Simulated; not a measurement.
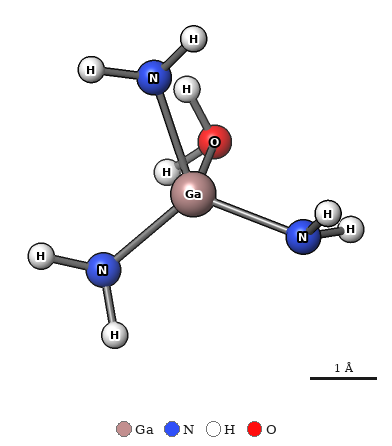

**Figure 1.** The starting structure (ball-and-stick view, seen at a tilt). Sticks mark near contacts. Bond lengths as drawn: Ga–N 1.86 to 1.90 Å, Ga–O 2.19 Å, H–N 1.02 Å and H–O 0.97 to 0.99 Å.

## Molecular dynamics of GaN₃H₈O (part 1 of 3)

The run: molecular dynamics of GaN₃H₈O. Method and program: RKS B3LYP-D4/def2-SVP.

It belongs to a series of runs on one base structure; here: dynamics from the highest image of the converged band.

**Log**
```
Engine: dft, aarch64-unknown-linux-gnu
Functional definition: B3LYP
  parameter a0 = 0.2
  parameter ax = 0.72
  parameter ac = 0.81
  exchange = (1 - a0 - ax)*slater_x + ax*b88_x + a0*exact_x
  correlation = (1 - ac)*vwn_rpa_c + ac*lyp_c
1390 factors; integrals over basis functions are off by at most 4.3e-4 eV
mean field evaluation 1: about -58996.0723 eV, gradient 1.0e2 eV
mean field evaluation 2: about -58966.5016 eV, gradient 1.5e2 eV
mean field evaluation 4: about -59016.7779 eV, gradient 8.9e0 eV
mean field evaluation 8: about -59016.9332 eV, gradient 8.6e-2 eV
mean field evaluation 16: about -59016.9332 eV, gradient 2.0e-5 eV
mean field -59016.93320633 eV, -2168.8322922186 hartree, gradient 2.0e-5 eV, S^2 0.000000; 0 other end points of the search recorded, 0 dependent functions left out
the calculation of the forces begins
reference -59016.93348691 eV, -2168.8323025296 hartree; 34, 34 occupied and 94, 94 virtual orbitals, 1390 factors
md step     0: t =     0.00 fs  T =   100.0 K  F+E_penalty+E_count = -59017.35322268 eV  E_kin = 0.142186 eV  conserved = -59017.21103668 eV  (27 SCF iters)
these checks for a lower state are left out or cut short: starts, cluster_reference, orbital_swaps, neighbouring_geometries, increment
1390 factors; integrals over basis functions are off by at most 4.3e-4 eV
mean field -59016.92784444 eV, -2168.8320951726 hartree, gradient 6.9e-5 eV, S^2 0.000000; 0 other end points of the search recorded, 0 dependent functions left out
the calculation of the forces begins
reference -59016.92812496 eV, -2168.8321054815 hartree; 34, 34 occupied and 94, 94 virtual orbitals, 1390 factors
md step     1: t =     0.50 fs  T =    96.3 K  F+E_penalty+E_count = -59017.34776132 eV  E_kin = 0.136908 eV  conserved = -59017.21085349 eV  (26 SCF iters)
[... from here on the SCF iterations and repeated set-up lines of each step are left out, up to the last step ...]
md step     2: t =     1.00 fs  T =    86.8 K  F+E_penalty+E_count = -59017.33385398 eV  E_kin = 0.123381 eV  conserved = -59017.21047345 eV  (28 SCF iters)
md step     3: t =     1.50 fs  T =    75.4 K  F+E_penalty+E_count = -59017.31730752 eV  E_kin = 0.107245 eV  conserved = -59017.21006223 eV  (28 SCF iters)
md step     4: t =     2.00 fs  T =    66.6 K  F+E_penalty+E_count = -59017.30449032 eV  E_kin = 0.094711 eV  conserved = -59017.20977943 eV  (28 SCF iters)
md step     5: t =     2.50 fs  T =    63.4 K  F+E_penalty+E_count = -59017.29981575 eV  E_kin = 0.090091 eV  conserved = -59017.20972476 eV  (24 SCF iters)
md step     6: t =     3.00 fs  T =    66.3 K  F+E_penalty+E_count = -59017.30415345 eV  E_kin = 0.094244 eV  conserved = -59017.20990936 eV  (25 SCF iters)
md step     7: t =     3.50 fs  T =    73.4 K  F+E_penalty+E_count = -59017.31463603 eV  E_kin = 0.104377 eV  conserved = -59017.21025870 eV  (28 SCF iters)
md step     8: t =     4.00 fs  T =    81.0 K  F+E_penalty+E_count = -59017.32582940 eV  E_kin = 0.115188 eV  conserved = -59017.21064137 eV  (28 SCF iters)
md step     9: t =     4.50 fs  T =    85.0 K  F+E_penalty+E_count = -59017.33181732 eV  E_kin = 0.120908 eV  conserved = -59017.21090976 eV  (28 SCF iters)
md step    10: t =     5.00 fs  T =    82.7 K  F+E_penalty+E_count = -59017.32853765 eV  E_kin = 0.117593 eV  conserved = -59017.21094469 eV  (28 SCF iters)
md step    11: t =     5.50 fs  T =    73.8 K  F+E_penalty+E_count = -59017.31563323 eV  E_kin = 0.104930 eV  conserved = -59017.21070331 eV  (28 SCF iters)
md step    12: t =     6.00 fs  T =    61.0 K  F+E_penalty+E_count = -59017.29704628 eV  E_kin = 0.086784 eV  conserved = -59017.21026259 eV  (28 SCF iters)
md step    13: t =     6.50 fs  T =    49.2 K  F+E_penalty+E_count = -59017.27972707 eV  E_kin = 0.069906 eV  conserved = -59017.20982074 eV  (25 SCF iters)
md step    14: t =     7.00 fs  T =    42.8 K  F+E_penalty+E_count = -59017.27053357 eV  E_kin = 0.060921 eV  conserved = -59017.20961232 eV  (24 SCF iters)
md step    15: t =     7.50 fs  T =    44.2 K  F+E_penalty+E_count = -59017.27266669 eV  E_kin = 0.062905 eV  conserved = -59017.20976180 eV  (24 SCF iters)
md step    16: t =     8.00 fs  T =    51.8 K  F+E_penalty+E_count = -59017.28381520 eV  E_kin = 0.073626 eV  conserved = -59017.21018919 eV  (24 SCF iters)
md step    17: t =     8.50 fs  T =    61.0 K  F+E_penalty+E_count = -59017.29736765 eV  E_kin = 0.086706 eV  conserved = -59017.21066173 eV  (28 SCF iters)
md step    18: t =     9.00 fs  T =    66.8 K  F+E_penalty+E_count = -59017.30593442 eV  E_kin = 0.094988 eV  conserved = -59017.21094625 eV  (28 SCF iters)
md step    19: t =     9.50 fs  T =    66.1 K  F+E_penalty+E_count = -59017.30494089 eV  E_kin = 0.094008 eV  conserved = -59017.21093267 eV  (28 SCF iters)
md step    20: t =    10.00 fs  T =    58.9 K  F+E_penalty+E_count = -59017.29440294 eV  E_kin = 0.083744 eV  conserved = -59017.21065944 eV  (28 SCF iters)
md step    21: t =    10.50 fs  T =    47.9 K  F+E_penalty+E_count = -59017.27841976 eV  E_kin = 0.068156 eV  conserved = -59017.21026331 eV  (28 SCF iters)
md step    22: t =    11.00 fs  T =    37.4 K  F+E_penalty+E_count = -59017.26308600 eV  E_kin = 0.053178 eV  conserved = -59017.20990815 eV  (24 SCF iters)
md step    23: t =    11.50 fs  T =    31.1 K  F+E_penalty+E_count = -59017.25392408 eV  E_kin = 0.044200 eV  conserved = -59017.20972435 eV  (24 SCF iters)
md step    24: t =    12.00 fs  T =    31.0 K  F+E_penalty+E_count = -59017.25381256 eV  E_kin = 0.044042 eV  conserved = -59017.20977064 eV  (25 SCF iters)
md step    25: t =    12.50 fs  T =    36.6 K  F+E_penalty+E_count = -59017.26203722 eV  E_kin = 0.052015 eV  conserved = -59017.21002266 eV  (25 SCF iters)
md step    26: t =    13.00 fs  T =    45.2 K  F+E_penalty+E_count = -59017.27466496 eV  E_kin = 0.064279 eV  conserved = -59017.21038617 eV  (24 SCF iters)
md step    27: t =    13.50 fs  T =    53.0 K  F+E_penalty+E_count = -59017.28603901 eV  E_kin = 0.075312 eV  conserved = -59017.21072708 eV  (28 SCF iters)
md step    28: t =    14.00 fs  T =    56.3 K  F+E_penalty+E_count = -59017.29091277 eV  E_kin = 0.080003 eV  conserved = -59017.21090946 eV  (28 SCF iters)
md step    29: t =    14.50 fs  T =    53.3 K  F+E_penalty+E_count = -59017.28659010 eV  E_kin = 0.075750 eV  conserved = -59017.21084006 eV  (28 SCF iters)
md step    30: t =    15.00 fs  T =    44.9 K  F+E_penalty+E_count = -59017.27433840 eV  E_kin = 0.063820 eV  conserved = -59017.21051878 eV  (28 SCF iters)
md step    31: t =    15.50 fs  T =    34.6 K  F+E_penalty+E_count = -59017.25930086 eV  E_kin = 0.049229 eV  conserved = -59017.21007169 eV  (25 SCF iters)
md step    32: t =    16.00 fs  T =    27.3 K  F+E_penalty+E_count = -59017.24846653 eV  E_kin = 0.038746 eV  conserved = -59017.20972058 eV  (24 SCF iters)
md step    33: t =    16.50 fs  T =    26.4 K  F+E_penalty+E_count = -59017.24725528 eV  E_kin = 0.037591 eV  conserved = -59017.20966431 eV  (24 SCF iters)
md step    34: t =    17.00 fs  T =    32.8 K  F+E_penalty+E_count = -59017.25652750 eV  E_kin = 0.046587 eV  conserved = -59017.20994050 eV  (23 SCF iters)
md step    35: t =    17.50 fs  T =    43.4 K  F+E_penalty+E_count = -59017.27203472 eV  E_kin = 0.061643 eV  conserved = -59017.21039191 eV  (25 SCF iters)
md step    36: t =    18.00 fs  T =    53.5 K  F+E_penalty+E_count = -59017.28678208 eV  E_kin = 0.076005 eV  conserved = -59017.21077670 eV  (28 SCF iters)
md step    37: t =    18.50 fs  T =    58.9 K  F+E_penalty+E_count = -59017.29470103 eV  E_kin = 0.083780 eV  conserved = -59017.21092056 eV  (28 SCF iters)
md step    38: t =    19.00 fs  T =    58.1 K  F+E_penalty+E_count = -59017.29337303 eV  E_kin = 0.082580 eV  conserved = -59017.21079268 eV  (28 SCF iters)
md step    39: t =    19.50 fs  T =    52.1 K  F+E_penalty+E_count = -59017.28460213 eV  E_kin = 0.074119 eV  conserved = -59017.21048310 eV  (28 SCF iters)
md step    40: t =    20.00 fs  T =    44.3 K  F+E_penalty+E_count = -59017.27309458 eV  E_kin = 0.062961 eV  conserved = -59017.21013401 eV  (25 SCF iters)
md step    41: t =    20.50 fs  T =    38.2 K  F+E_penalty+E_count = -59017.26425598 eV  E_kin = 0.054378 eV  conserved = -59017.20987786 eV  (24 SCF iters)
md step    42: t =    21.00 fs  T =    36.8 K  F+E_penalty+E_count = -59017.26208855 eV  E_kin = 0.052289 eV  conserved = -59017.20979945 eV  (28 SCF iters)
md step    43: t =    21.50 fs  T =    40.7 K  F+E_penalty+E_count = -59017.26782156 eV  E_kin = 0.057901 eV  conserved = -59017.20992035 eV  (24 SCF iters)
md step    44: t =    22.00 fs  T =    48.8 K  F+E_penalty+E_count = -59017.27955898 eV  E_kin = 0.069362 eV  conserved = -59017.21019739 eV  (24 SCF iters)
md step    45: t =    22.50 fs  T =    58.0 K  F+E_penalty+E_count = -59017.29296991 eV  E_kin = 0.082435 eV  conserved = -59017.21053474 eV  (28 SCF iters)
md step    46: t =    23.00 fs  T =    64.7 K  F+E_penalty+E_count = -59017.30282466 eV  E_kin = 0.092017 eV  conserved = -59017.21080753 eV  (28 SCF iters)
md step    47: t =    23.50 fs  T =    66.2 K  F+E_penalty+E_count = -59017.30497690 eV  E_kin = 0.094079 eV  conserved = -59017.21089773 eV  (28 SCF iters)
md step    48: t =    24.00 fs  T =    61.5 K  F+E_penalty+E_count = -59017.29819209 eV  E_kin = 0.087449 eV  conserved = -59017.21074305 eV  (28 SCF iters)
md step    49: t =    24.50 fs  T =    52.5 K  F+E_penalty+E_count = -59017.28505274 eV  E_kin = 0.074668 eV  conserved = -59017.21038513 eV  (27 SCF iters)
md step    50: t =    25.00 fs  T =    43.1 K  F+E_penalty+E_count = -59017.27122480 eV  E_kin = 0.061242 eV  conserved = -59017.20998284 eV  (25 SCF iters)
md step    51: t =    25.50 fs  T =    37.4 K  F+E_penalty+E_count = -59017.26296342 eV  E_kin = 0.053216 eV  conserved = -59017.20974756 eV  (25 SCF iters)
md step    52: t =    26.00 fs  T =    38.0 K  F+E_penalty+E_count = -59017.26389859 eV  E_kin = 0.054086 eV  conserved = -59017.20981270 eV  (24 SCF iters)
md step    53: t =    26.50 fs  T =    44.2 K  F+E_penalty+E_count = -59017.27303974 eV  E_kin = 0.062904 eV  conserved = -59017.21013612 eV  (25 SCF iters)
md step    54: t =    27.00 fs  T =    52.7 K  F+E_penalty+E_count = -59017.28540815 eV  E_kin = 0.074878 eV  conserved = -59017.21053005 eV  (25 SCF iters)
md step    55: t =    27.50 fs  T =    59.1 K  F+E_penalty+E_count = -59017.29485878 eV  E_kin = 0.084066 eV  conserved = -59017.21079262 eV  (28 SCF iters)
md step    56: t =    28.00 fs  T =    60.7 K  F+E_penalty+E_count = -59017.29717303 eV  E_kin = 0.086350 eV  conserved = -59017.21082264 eV  (28 SCF iters)
md step    57: t =    28.50 fs  T =    57.0 K  F+E_penalty+E_count = -59017.29169089 eV  E_kin = 0.081048 eV  conserved = -59017.21064264 eV  (28 SCF iters)
md step    58: t =    29.00 fs  T =    49.7 K  F+E_penalty+E_count = -59017.28105722 eV  E_kin = 0.070706 eV  conserved = -59017.21035153 eV  (28 SCF iters)
md step    59: t =    29.50 fs  T =    42.0 K  F+E_penalty+E_count = -59017.26973227 eV  E_kin = 0.059667 eV  conserved = -59017.21006548 eV  (25 SCF iters)
md step    60: t =    30.00 fs  T =    36.8 K  F+E_penalty+E_count = -59017.26216366 eV  E_kin = 0.052283 eV  conserved = -59017.20988030 eV  (24 SCF iters)
md step    61: t =    30.50 fs  T =    36.1 K  F+E_penalty+E_count = -59017.26124331 eV  E_kin = 0.051389 eV  conserved = -59017.20985386 eV  (24 SCF iters)
md step    62: t =    31.00 fs  T =    40.4 K  F+E_penalty+E_count = -59017.26737002 eV  E_kin = 0.057373 eV  conserved = -59017.20999674 eV  (24 SCF iters)
md step    63: t =    31.50 fs  T =    47.8 K  F+E_penalty+E_count = -59017.27828904 eV  E_kin = 0.068023 eV  conserved = -59017.21026635 eV  (24 SCF iters)
md step    64: t =    32.00 fs  T =    55.7 K  F+E_penalty+E_count = -59017.28979159 eV  E_kin = 0.079220 eV  conserved = -59017.21057113 eV  (28 SCF iters)
md step    65: t =    32.50 fs  T =    60.8 K  F+E_penalty+E_count = -59017.29718377 eV  E_kin = 0.086392 eV  conserved = -59017.21079165 eV  (27 SCF iters)
md step    66: t =    33.00 fs  T =    60.7 K  F+E_penalty+E_count = -59017.29716044 eV  E_kin = 0.086338 eV  conserved = -59017.21082211 eV  (28 SCF iters)
md step    67: t =    33.50 fs  T =    55.4 K  F+E_penalty+E_count = -59017.28941910 eV  E_kin = 0.078795 eV  conserved = -59017.21062392 eV  (28 SCF iters)
md step    68: t =    34.00 fs  T =    47.1 K  F+E_penalty+E_count = -59017.27718403 eV  E_kin = 0.066915 eV  conserved = -59017.21026884 eV  (28 SCF iters)
md step    69: t =    34.50 fs  T =    39.5 K  F+E_penalty+E_count = -59017.26602629 eV  E_kin = 0.056096 eV  conserved = -59017.20993014 eV  (25 SCF iters)
md step    70: t =    35.00 fs  T =    36.1 K  F+E_penalty+E_count = -59017.26118768 eV  E_kin = 0.051393 eV  conserved = -59017.20979426 eV  (25 SCF iters)
md step    71: t =    35.50 fs  T =    38.6 K  F+E_penalty+E_count = -59017.26476595 eV  E_kin = 0.054829 eV  conserved = -59017.20993733 eV  (25 SCF iters)
md step    72: t =    36.00 fs  T =    45.2 K  F+E_penalty+E_count = -59017.27457707 eV  E_kin = 0.064307 eV  conserved = -59017.21026960 eV  (25 SCF iters)
md step    73: t =    36.50 fs  T =    52.7 K  F+E_penalty+E_count = -59017.28549330 eV  E_kin = 0.074890 eV  conserved = -59017.21060320 eV  (28 SCF iters)
md step    74: t =    37.00 fs  T =    57.3 K  F+E_penalty+E_count = -59017.29227555 eV  E_kin = 0.081497 eV  conserved = -59017.21077891 eV  (28 SCF iters)
md step    75: t =    37.50 fs  T =    57.2 K  F+E_penalty+E_count = -59017.29204145 eV  E_kin = 0.081298 eV  conserved = -59017.21074389 eV  (28 SCF iters)
md step    76: t =    38.00 fs  T =    52.5 K  F+E_penalty+E_count = -59017.28516490 eV  E_kin = 0.074620 eV  conserved = -59017.21054482 eV  (28 SCF iters)
md step    77: t =    38.50 fs  T =    45.3 K  F+E_penalty+E_count = -59017.27463313 eV  E_kin = 0.064357 eV  conserved = -59017.21027646 eV  (28 SCF iters)
md step    78: t =    39.00 fs  T =    38.4 K  F+E_penalty+E_count = -59017.26459258 eV  E_kin = 0.054556 eV  conserved = -59017.21003640 eV  (25 SCF iters)
md step    79: t =    39.50 fs  T =    34.4 K  F+E_penalty+E_count = -59017.25879334 eV  E_kin = 0.048892 eV  conserved = -59017.20990126 eV  (24 SCF iters)
md step    80: t =    40.00 fs  T =    34.8 K  F+E_penalty+E_count = -59017.25934494 eV  E_kin = 0.049430 eV  conserved = -59017.20991542 eV  (24 SCF iters)
md step    81: t =    40.50 fs  T =    39.3 K  F+E_penalty+E_count = -59017.26600530 eV  E_kin = 0.055925 eV  conserved = -59017.21008001 eV  (24 SCF iters)
md step    82: t =    41.00 fs  T =    46.3 K  F+E_penalty+E_count = -59017.27618180 eV  E_kin = 0.065837 eV  conserved = -59017.21034486 eV  (25 SCF iters)
md step    83: t =    41.50 fs  T =    52.8 K  F+E_penalty+E_count = -59017.28575060 eV  E_kin = 0.075136 eV  conserved = -59017.21061445 eV  (28 SCF iters)
md step    84: t =    42.00 fs  T =    56.1 K  F+E_penalty+E_count = -59017.29057527 eV  E_kin = 0.079800 eV  conserved = -59017.21077524 eV  (28 SCF iters)
md step    85: t =    42.50 fs  T =    54.5 K  F+E_penalty+E_count = -59017.28827599 eV  E_kin = 0.077535 eV  conserved = -59017.21074128 eV  (28 SCF iters)
md step    86: t =    43.00 fs  T =    48.5 K  F+E_penalty+E_count = -59017.27951987 eV  E_kin = 0.069014 eV  conserved = -59017.21050620 eV  (28 SCF iters)
md step    87: t =    43.50 fs  T =    40.7 K  F+E_penalty+E_count = -59017.26805440 eV  E_kin = 0.057885 eV  conserved = -59017.21016969 eV  (28 SCF iters)
md step    88: t =    44.00 fs  T =    34.6 K  F+E_penalty+E_count = -59017.25912288 eV  E_kin = 0.049218 eV  conserved = -59017.20990469 eV  (25 SCF iters)
md step    89: t =    44.50 fs  T =    33.0 K  F+E_penalty+E_count = -59017.25681658 eV  E_kin = 0.046957 eV  conserved = -59017.20985930 eV  (25 SCF iters)
md step    90: t =    45.00 fs  T =    36.4 K  F+E_penalty+E_count = -59017.26184514 eV  E_kin = 0.051789 eV  conserved = -59017.21005592 eV  (25 SCF iters)
md step    91: t =    45.50 fs  T =    42.8 K  F+E_penalty+E_count = -59017.27119891 eV  E_kin = 0.060823 eV  conserved = -59017.21037624 eV  (25 SCF iters)
md step    92: t =    46.00 fs  T =    48.7 K  F+E_penalty+E_count = -59017.27991912 eV  E_kin = 0.069272 eV  conserved = -59017.21064713 eV  (28 SCF iters)
md step    93: t =    46.50 fs  T =    51.3 K  F+E_penalty+E_count = -59017.28372441 eV  E_kin = 0.072975 eV  conserved = -59017.21074934 eV  (28 SCF iters)
md step    94: t =    47.00 fs  T =    49.4 K  F+E_penalty+E_count = -59017.28088663 eV  E_kin = 0.070222 eV  conserved = -59017.21066423 eV  (28 SCF iters)
md step    95: t =    47.50 fs  T =    43.7 K  F+E_penalty+E_count = -59017.27259926 eV  E_kin = 0.062148 eV  conserved = -59017.21045158 eV  (27 SCF iters)
md step    96: t =    48.00 fs  T =    36.5 K  F+E_penalty+E_count = -59017.26210714 eV  E_kin = 0.051905 eV  conserved = -59017.21020178 eV  (24 SCF iters)
md step    97: t =    48.50 fs  T =    30.5 K  F+E_penalty+E_count = -59017.25329763 eV  E_kin = 0.043297 eV  conserved = -59017.21000061 eV  (24 SCF iters)
md step    98: t =    49.00 fs  T =    27.7 K  F+E_penalty+E_count = -59017.24932122 eV  E_kin = 0.039409 eV  conserved = -59017.20991218 eV  (24 SCF iters)
md step    99: t =    49.50 fs  T =    29.2 K  F+E_penalty+E_count = -59017.25155298 eV  E_kin = 0.041585 eV  conserved = -59017.20996814 eV  (24 SCF iters)
```

A run of the B3LYP-D4/def2-SVP dynamics calculation behind this (13 atoms in its input) took 7.3 min on 4 threads of Arm Neoverse V1, with a peak memory of 0.35 GiB. Command: `dft run input.yaml --threads 4 --pin off --max-ram 5120MiB --backend cpu --events-out ev --progress --plain --runs-dir out`. The host was shared with other jobs. The program was a development build.
